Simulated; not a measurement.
# The band structure of 2H-MoSe₂ bilayer, 2H (AA') in an electric field

2H-MoSe₂ bilayer, 2H (AA'), with a = 3.280 Å in the plane. Calculated with the PBE functional (a plane-wave cutoff of 420 eV and 18 × 18 × 1 k-points). The field stands at right angles to the layer. Each panel has its zero at its own valence-band top.

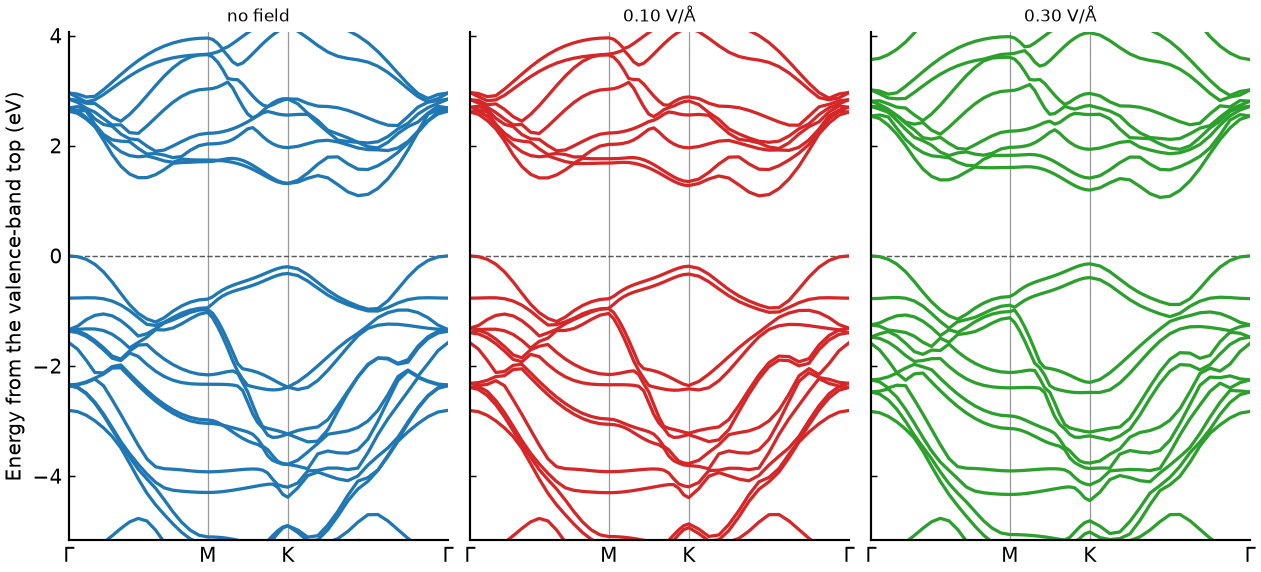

```
   field  gap on the path (eV)  smallest vertical gap (eV)  valence top                               conduction bottom
no field                  1.09                        1.51            Γ  between K and Γ (about 44 % of the way from K)
0.10 V/Å                  1.09                        1.47            Γ  between K and Γ (about 44 % of the way from K)
0.30 V/Å                  1.06                        1.34            Γ  between K and Γ (about 44 % of the way from K)
```

The gap on this path is largest with no field, 1.09 eV, and smallest with 0.30 V/Å, 1.06 eV. Gaps from PBE tend to fall short of measured ones, often by a third or more. Spin–orbit coupling isn't included.

Run times and hardware (PBE-D3(BJ), MoSe2, 6 atoms, k-mesh 18×18×1, cutoff 420 eV), all on 4 threads of Arm Neoverse N1, shared host:

| run | runs | wall time |
| --- | --- | --- |
| SCF, bands and DOS | 1 | 46 s |
| SCF and bands | 2 | 50 to 51 s each |
